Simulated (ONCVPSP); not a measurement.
# Gd: pseudopotential generation

- system: gadolinium (Gd, Z = 64), core [Kr] 4d10, reference valence 4f7 5s2 5p6 5d1 6s2, valence charge 18.
- method: ONCV potential, PBE, scalar-relativistic, made with ONCVPSP 4.0.1

**Summary**

- outcome: generated, with a ghost state
- cutoffs needed: 528 Ha and more than the generator's table reaches (the cutoffs at which the residual kinetic energy of the hardest occupied pseudo-wave falls to 1 and 0.1 mHa per electron)
- ghost test: GHOST(-) flagged for s at -538.2 eV, p at -125.0 eV, d at -12.2 eV; no localised positive-energy state flagged
- configuration tests: 1 of 4 tests not solved
- rms error of d²Exc/dni dnj: 6.50 mHa without and 2.54 mHa with the model core
- largest excitation error among the tests solved: +30 meV (all-electron minus pseudo) for 4f7 5s2 5p6 5d2 6s0
- range over which the phases arctan(r R′/R) at the test radius agree within 0.05 rad (a looser test near the poles than one of phase shifts): s: up to about 4.3 Ha; p: up to about 4.2 Ha; f: over the whole range computed; d: not judged, the stored energies step over a narrow level
- hardware: 1 CPU thread, shared host
- wall time: 4.2 s

**Remarks**

The potential has a bound ghost state, so it can't be used as it stands. Warnings of the program, in the generation or the tests: psatom: WARNING lschvkbb convergence error n,l,iter= 3 2 4.

**The input**
```
# ATOM AND REFERENCE CONFIGURATION
# atsym  z   nc   nv     iexc    psfile
  Gd 64.00    9    5        4      upf
#
#   n    l    f
    1    0    2.00
    2    0    2.00
    2    1    6.00
    3    0    2.00
    3    1    6.00
    3    2   10.00
    4    0    2.00
    4    1    6.00
    4    2   10.00
    4    3    7.00
    5    0    2.00
    5    1    6.00
    5    2    1.00
    6    0    2.00
#
# PSEUDOPOTENTIAL AND OPTIMIZATION
# lmax
    3
#
#   l,   rc,      ep,       ncon, nbas, qcut
    0    2.25    0.00    4    8    6.80
    1    2.55    0.00    3    7    4.80
    2    3.55    0.00    3    7    3.70
    3    0.75    0.00    3    7   14.40
#
# LOCAL POTENTIAL
# lloc, lpopt,  rc(5),   dvloc0
    4    5    0.75    0.00
#
# VANDERBILT-KLEINMAN-BYLANDER PROJECTORs
# l, nproj, debl
    0    2    1.60
    1    2    2.80
    2    2    3.50
    3    1    3.10
#
# MODEL CORE CHARGE
# icmod, fcfact, rcfact
    1    0.20    0.00
#
# LOG DERIVATIVE ANALYSIS
# epsh1, epsh2, depsh
   -3.00    5.00    0.02
#
# OUTPUT GRID
# rlmax, drl
    6.00    0.01
#
# TEST CONFIGURATIONS
# ncnf
    4
# nvcnf
#   n    l    f
    5
    4    3    7.00
    5    0    2.00
    5    1    6.00
    5    2    1.00
    6    0    1.00
#
    5
    4    3    7.00
    5    0    2.00
    5    1    6.00
    5    2    1.00
    6    0    0.00
#
    5
    4    3    7.00
    5    0    2.00
    5    1    6.00
    5    2    0.00
    6    0    0.00
#
    5
    4    3    7.00
    5    0    2.00
    5    1    6.00
    5    2    2.00
    6    0    0.00
#
```

Command:
```bash
oncvpsp.x < Gd.dat > Gd.out
```

**The program's output (extracts)**
```
ONCVPSP  (Optimized Norm-Conservinng Vanderbilt PSeudopotential)
scalar-relativistic version 4.0.1

#   n    l    f        energy (Ha)
    1    0    2.00    -1.8413233E+03
    2    0    2.00    -3.0402608E+02
    2    1    6.00    -2.7053147E+02
    3    0    2.00    -6.7400484E+01
    3    1    6.00    -5.7025972E+01
    3    2   10.00    -4.3338484E+01
    4    0    2.00    -1.3576592E+01
    4    1    6.00    -1.0157242E+01
    4    2   10.00    -5.4285288E+00
    4    3    7.00    -3.1960196E-01
    5    0    2.00    -1.8279399E+00
    5    1    6.00    -1.0019534E+00
    5    2    1.00    -9.3085780E-02
    6    0    2.00    -1.5162985E-01

Reference configufation results
  iterations    33
  all-electron total energy (Ha)   -1.12711197D+04

Begin loop to  construct optimized pseudo wave functions
and semi-local pseudopoentials for all angular momenta

Calculating optimized projector #   1

 for l=   0

    Fraction of norm inside rc  0.965426
    Optimizing pswf for qcut=   6.81 a_B^-1,  ecut=  23.17 Ha
    Residual kinetic energy error=  1.98D-08 Ha

    Energy error per electron        Cutoff
         Ha          eV             Ha
         0.01000     0.27211        9.58
         0.00100     0.02721       12.99
         0.00010     0.00272       15.82
         0.00001     0.00027       18.15

Calculating optimized projector #   2

 for l=   0

    Fraction of norm inside rc  0.073093
    Optimizing pswf for qcut=   6.81 a_B^-1,  ecut=  23.17 Ha
    Residual kinetic energy error=  2.11D-08 Ha

    Energy error per electron        Cutoff
         Ha          eV             Ha
         0.01000     0.27211        6.95
         0.00100     0.02721       11.73
         0.00010     0.00272       15.24
         0.00001     0.00027       18.03

   Wellstate for l =  1  n =  8
     eigenvalue =   1.7980
     asymptotic potential =   2.2980
     half-point radius =  5.3242

Calculating optimized projector #   1

 for l=   1

    Fraction of norm inside rc  0.947290
    Optimizing pswf for qcut=   4.79 a_B^-1,  ecut=  11.49 Ha
    Residual kinetic energy error=  2.68D-07 Ha

    Energy error per electron        Cutoff
         Ha          eV             Ha
         0.01000     0.27211        5.55
         0.00100     0.02721        7.27
         0.00010     0.00272        8.70
         0.00001     0.00027        9.95

Calculating optimized projector #   2

 for l=   1

    Fraction of norm inside rc  0.157270
    Optimizing pswf for qcut=   4.79 a_B^-1,  ecut=  11.49 Ha
    Residual kinetic energy error=  6.23D-06 Ha

    Energy error per electron        Cutoff
         Ha          eV             Ha
         0.01000     0.27211        5.61
         0.00100     0.02721        7.37
         0.00010     0.00272        8.82
         0.00001     0.00027       10.08

   Wellstate for l =  2  n =  9
     eigenvalue =   3.4069
     asymptotic potential =   3.9069
     half-point radius =  5.5181

Calculating optimized projector #   1

 for l=   2

    Fraction of norm inside rc  0.755007
    Optimizing pswf for qcut=   3.70 a_B^-1,  ecut=   6.83 Ha
    Residual kinetic energy error=  1.04D-05 Ha

    Energy error per electron        Cutoff
         Ha          eV             Ha
         0.01000     0.27211        3.98
         0.00100     0.02721        5.06
         0.00010     0.00272        6.03
         0.00001     0.00027        7.74

Calculating optimized projector #   2

 for l=   2

    Fraction of norm inside rc  0.241245
    Optimizing pswf for qcut=   3.70 a_B^-1,  ecut=   6.83 Ha
    Residual kinetic energy error=  4.62D-03 Ha

    Energy error per electron        Cutoff
         Ha          eV             Ha
         0.01000     0.27211        6.89
         0.00100     0.02721        9.68
         0.00010     0.00272       27.52
         0.00001     0.00027       61.22

Calculating optimized projector #   1

 for l=   3

    Fraction of norm inside rc  0.500402
    Optimizing pswf for qcut=  14.39 a_B^-1,  ecut= 103.50 Ha
    Residual kinetic energy error=  5.51D-02 Ha

    Energy error per electron        Cutoff
         Ha          eV             Ha
         0.01000     0.27211      319.27
         0.00100     0.02721      528.24

Construct Vanderbilt / Kleinmman-Bylander projectors

B matrix Hermiticity error, ll=   0
   1   2    1.3837E-04

  Orthonormal projector coefficients  2.0243E+01  1.5104E+00

B matrix Hermiticity error, ll=   1
   1   2    2.2928E-04

  Orthonormal projector coefficients  1.5251E+01  8.5035E-01

B matrix Hermiticity error, ll=   2
   1   2   -1.5293E-04

  Orthonormal projector coefficients  6.8919E+00 -7.7103E-01

Model core correction analysis
  based on d2Exc/dn_idn_j

d2excae - all-electron derivatives

   -2.028838D-02   -1.249250D-02   -9.324263D-03   -3.077033D-03
   -1.072394D-03
   -1.249207D-02   -2.638877D-02   -2.308559D-02   -8.367949D-03
   -1.527451D-03
   -9.323448D-03   -2.308602D-02   -2.337698D-02   -1.194942D-02
   -2.467442D-03
   -3.096401D-03   -8.390301D-03   -1.206619D-02   -1.501425D-02
   -8.560637D-03
   -1.120634D-03   -1.573460D-03   -2.726926D-03   -9.512014D-03
   -9.756900D-03

d2excps - pseudofunction derivatives with no core correction

   -4.970198D-02   -2.070122D-02   -1.420977D-02   -2.683209D-03
   -1.751199D-03
   -2.070122D-02   -2.699114D-02   -2.368226D-02   -7.415184D-03
   -1.617240D-03
   -1.420923D-02   -2.368280D-02   -2.335610D-02   -1.137475D-02
   -2.586356D-03
   -2.702476D-03   -7.437362D-03   -1.149134D-02   -1.703907D-02
   -9.023279D-03
   -1.799289D-03   -1.663256D-03   -2.845826D-03   -9.974642D-03
   -9.751175D-03

rms 2nd derivative error    6.502395E-03

Polynomial model core charge

d2excps - pseudofunction derivatives with core correction

   -3.109198D-02   -1.513367D-02   -1.116648D-02   -2.590447D-03
   -1.252850D-03
   -1.513332D-02   -2.353893D-02   -2.144516D-02   -7.325477D-03
   -1.331443D-03
   -1.116572D-02   -2.144558D-02   -2.192185D-02   -1.131911D-02
   -2.403409D-03
   -2.609711D-03   -7.347643D-03   -1.143569D-02   -1.703128D-02
   -9.010201D-03
   -1.300892D-03   -1.377433D-03   -2.662875D-03   -9.961557D-03
   -9.723072D-03

rms 2nd derivative error    2.538856E-03

Pseudoatom total energy -111.793830

Diagnostic tests using Vanderbilt-Kleinman-Bylander pseudopotentials
  1 or more projectors used as specified by nproj input data

   l    rcore       rmatch      e in        delta e   norm test  slope test

   0   2.2581121   2.3266733  -1.8279399   0.0000011   1.0001377   1.0001287
   0   2.2581121   2.3266733  -0.1516298   0.0000012   1.0000220   1.0000177

   1   2.5603722   2.6381106  -1.0019534  -0.0000006   1.0000933   1.0000916
   1   2.5603722   2.6381106   1.7980466   0.0000416   1.0001213   1.0001213

   2   3.5578861   3.6659112  -0.0930858  -0.0000136   0.9999997   0.9998943
   2   3.5578861   3.6659112   3.4069142   0.0004055   1.0001023   1.0001023

   3   0.7511334   0.7739394  -0.3196020  -0.0010838   0.9998364   0.9977582

 Testing for bound ghosts
   n   l    E NL Schr. Eq   E Basis Diag.   E Cutoff

       0                      -19.777922     51.95  WARNING - GHOST(-)
   1   0       -1.827939       -1.827907     51.95
   2   0       -0.151629       -0.129108     51.95

       1                       -4.591854     34.24  WARNING - GHOST(-)
   2   1       -1.001954       -1.001866     34.24

       2                       -0.447550     20.41  WARNING - GHOST(-)
   3   2       -0.093099       -0.092828     20.41

   4   3       -0.320686       -0.265303    381.35

 Testing for highly-localized positive-energy ghosts
       l    <radius>/rc     E Basis Diag.   E Cutoff

Test configuration 0

   n   l     f        eae           eps        diff
   1   0  2.0000-1841.32329295
   2   0  2.0000 -304.02607810
   2   1  6.0000 -270.53147182
   3   0  2.0000  -67.40048395
   3   1  6.0000  -57.02597185
   3   2 10.0000  -43.33848399
   4   0  2.0000  -13.57659179
   4   1  6.0000  -10.15724169
   4   2 10.0000   -5.42852876
   4   3  7.0000   -0.31960196   -0.32068574   -1.08D-03
   5   0  2.0000   -1.82793988   -1.82793877    1.12D-06
   5   1  6.0000   -1.00195343   -1.00195403   -5.97D-07
   5   2  1.0000   -0.09308578   -0.09309942   -1.36D-05
   6   0  2.0000   -0.15162985   -0.15162866    1.19D-06

    Total energies and differences
      AE_ref= -1.12711197D+04  AE_tst= -1.12711197D+04  dif=  0.00D+00
      PS_ref= -1.11793830D+02  PS_tst= -1.11793830D+02  dif= -3.55D-13
      PSP excitation error=  3.55D-13

Test configuration 1

   n   l     f        eae           eps        diff
   1   0  2.0000-1841.55764028
   2   0  2.0000 -304.25927841
   2   1  6.0000 -270.76474124
   3   0  2.0000  -67.63334664
   3   1  6.0000  -57.25884306
   3   2 10.0000  -43.57134549
   4   0  2.0000  -13.80953925
   4   1  6.0000  -10.39020297
   4   2 10.0000   -5.66145858
   4   3  7.0000   -0.55235424   -0.55539974   -3.05D-03
   5   0  2.0000   -2.06090639   -2.06204086   -1.13D-03
   5   1  6.0000   -1.23463532   -1.23542981   -7.94D-04
   5   2  1.0000   -0.30882791   -0.30899583   -1.68D-04
   6   0  1.0000   -0.34088189   -0.34094208   -6.02D-05

    Total energies and differences
      AE_ref= -1.12711197D+04  AE_tst= -1.12708755D+04  dif=  2.44D-01
      PS_ref= -1.11793830D+02  PS_tst= -1.11549552D+02  dif=  2.44D-01
      PSP excitation error= -6.26D-05

Test configuration 2

   n   l     f        eae           eps        diff
   1   0  2.0000-1841.83372001
   2   0  2.0000 -304.53364645
   2   1  6.0000 -271.03922720
   3   0  2.0000  -67.90680933
   3   1  6.0000  -57.53232382
   3   2 10.0000  -43.84486862
   4   0  2.0000  -14.08317225
   4   1  6.0000  -10.66389317
   4   2 10.0000   -5.93516214
   4   3  7.0000   -0.82556784   -0.83147120   -5.90D-03
   5   0  2.0000   -2.33421192   -2.33723826   -3.03D-03
   5   1  6.0000   -1.50610298   -1.50839759   -2.29D-03
   5   2  1.0000   -0.55777293   -0.55794293   -1.70D-04

    Total energies and differences
      AE_ref= -1.12711197D+04  AE_tst= -1.12704308D+04  dif=  6.89D-01
      PS_ref= -1.11793830D+02  PS_tst= -1.11104381D+02  dif=  6.89D-01
      PSP excitation error= -5.70D-04

Test configuration 3

psatom: WARNING lschvkbb convergence error n,l,iter=   3   2   4
ea(ii),et,emin,emax -1.009857E-01 -1.110843E-01 -1.110843E-01 -1.110843E-01
run_config: WARNING for fully non-local PS atom, stg. 1
 WARNING no output for configuration 4

Test configuration 4

   n   l     f        eae           eps        diff
   1   0  2.0000-1841.48588122
   2   0  2.0000 -304.18452356
   2   1  6.0000 -270.69005993
   3   0  2.0000  -67.56013816
   3   1  6.0000  -57.18562092
   3   2 10.0000  -43.49776386
   4   0  2.0000  -13.73594457
   4   1  6.0000  -10.31634763
   4   2 10.0000   -5.58702803
   4   3  7.0000   -0.47794107   -0.48895807   -1.10D-02
   5   0  2.0000   -1.98556843   -1.99096798   -5.40D-03
   5   1  6.0000   -1.16432533   -1.16773347   -3.41D-03
   5   2  2.0000   -0.26072852   -0.26261428   -1.89D-03

    Total energies and differences
      AE_ref= -1.12711197D+04  AE_tst= -1.12708346D+04  dif=  2.85D-01
      PS_ref= -1.11793830D+02  PS_tst= -1.11509859D+02  dif=  2.84D-01
      PSP excitation error=  1.09D-03
```

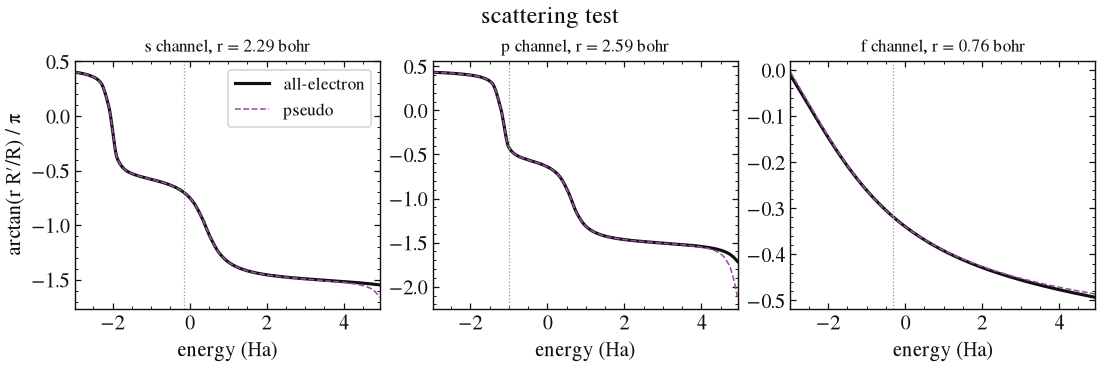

Unwrapped phase arctan(r R′/R) in units of π against energy, all-electron (solid) and pseudo (dashed); the pseudo phase is matched to the all-electron one at the reference energy. Here R(r) is the radial function. The dotted line marks the reference energy of the channel. Not drawn: d: not judged, the stored energies step over a narrow level.

- Poles, where the radial function vanishes at the test radius: s: all-electron at -1.6 and 3.3 Ha, pseudo at -1.6 and 3.2 Ha; p: all-electron at -0.8 and 2.8 Ha, pseudo at -0.8 and 2.8 Ha; f: all-electron at no energy in the range, pseudo at no energy in the range.
- Range over which the phases agree within 0.05 rad: s: up to about 4.3 Ha; p: up to about 4.2 Ha; f: over the whole range drawn. The potential isn't sound: its ghost test gives GHOST(-) flagged for s at -538.2 eV, p at -125.0 eV, d at -12.2 eV; no localised positive-energy state flagged.

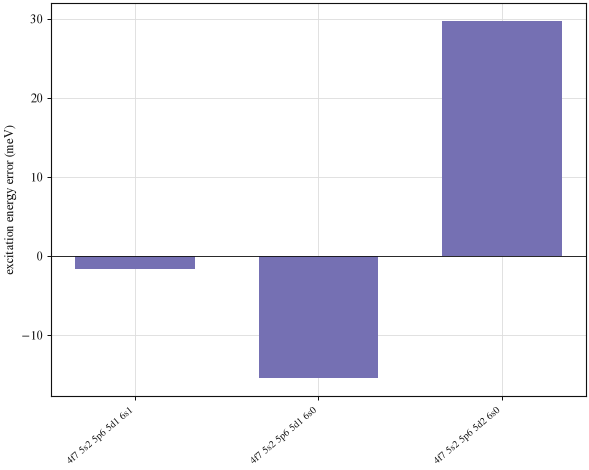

Errors, all-electron minus pseudo, of the energies of valence configurations relative to the unpolarised reference 4f7 5s2 5p6 5d1 6s2. Not all tests gave a result: 1 of 4 tests not solved.

- Worst configuration: 4f7 5s2 5p6 5d2 6s0 (charge +1): the error is +30 meV on an all-electron energy of +7.76 eV relative to the reference, or 0.38 %.
- Errors in meV: 4f7 5s2 5p6 5d1 6s1: -1.7; 4f7 5s2 5p6 5d1 6s0: -16; 4f7 5s2 5p6 5d2 6s0: +30.

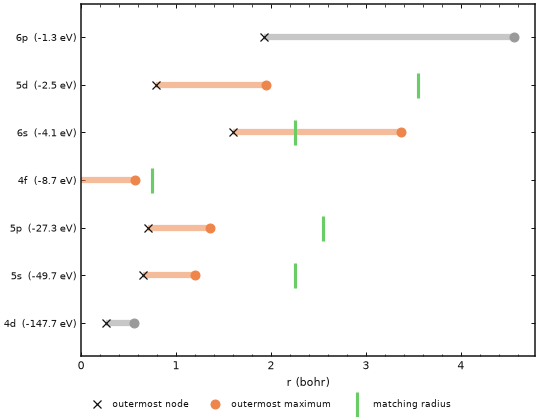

Outer shells of the all-electron reference atom: each bar runs from the outermost node (or the nucleus) to the outermost maximum of u(r); the tick is the radius chosen for the pseudo-wave. Shells without a tick have no pseudo-wave of their own. Levels, nodes and maxima are from ld1.x, scalar-relativistic.

- Radii against the shells: 5s: 2.25 bohr, outside the maximum; 5p: 2.55 bohr, outside the maximum; 4f: 0.75 bohr, outside the maximum; 6s: 2.25 bohr, between node and maximum; 5d: 3.55 bohr, outside the maximum.

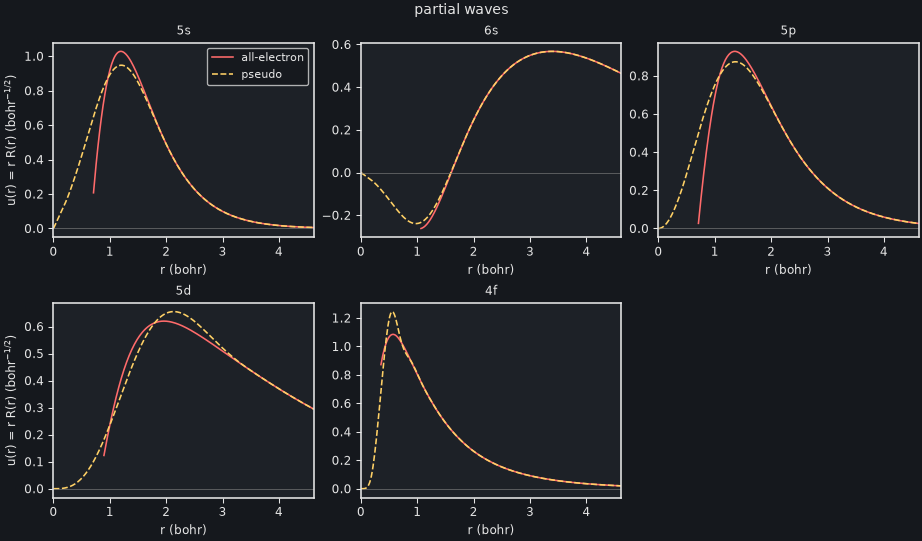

Pseudo-waves (dashed) against the all-electron radial functions (solid). The innermost oscillations of some all-electron curves aren't drawn. Reference configuration 4f7 5s2 5p6 5d1 6s2.

- Matching radii: 5s at 2.25 bohr; 6s at 2.25 bohr; 5p at 2.55 bohr; 5d at 3.55 bohr; 4f at 0.75 bohr. The curves merge smoothly, so the plot gives these only roughly.
- Nodes of the pseudo-waves: 5s has no node; 6s has a node at about 1.6 bohr; 5p has no node; 5d has no node; 4f has no node. A node in 6s is expected, since a lower shell of the same l is also in the valence and the two must stay orthogonal.
- Cutoffs needed: 528 Ha (loose) and more than the generator's table reaches (tight), as the cutoffs at which the residual kinetic energy of the hardest occupied pseudo-wave falls to 1 and 0.1 mHa per electron.
